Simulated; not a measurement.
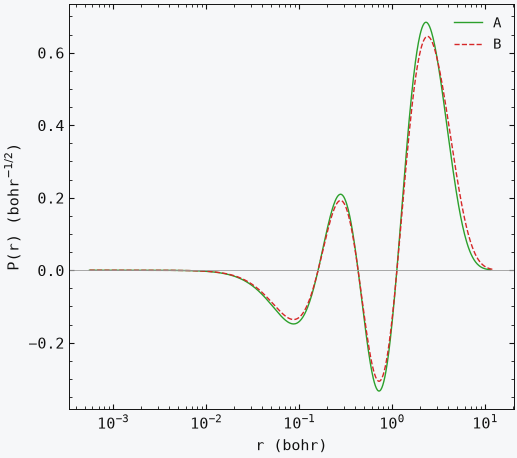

Two charge states of thorium were computed: Th²⁺ in [Rn] 6d2 (both spins equally filled); Th⁺ in [Rn] 6d2 7s1 (6d: 1 up, 1 down, 7s: 1 up, 0 down). All numbers are computed, not measured: scalar-relativistic Kohn-Sham, r2SCAN, spin-polarised, spherical densities, finite nucleus (the in-house radial solver).

The plot shows P(r) = r R(r) of the 6d up orbital in both runs (large components where relativistic).

> Which curve belongs to which run?

A is Th²⁺ in [Rn] 6d2 (both spins equally filled) (⟨r⟩ = 2.74 bohr, eigenvalue −14.6 eV); B is Th⁺ in [Rn] 6d2 7s1 (6d: 1 up, 1 down, 7s: 1 up, 0 down) (⟨r⟩ = 2.95 bohr, eigenvalue −8.73 eV). Fewer electrons screen less, so the orbital shrinks.

Timing: two timed runs behind this needed 0.38 s of wall time each, on one thread (processor not recorded).
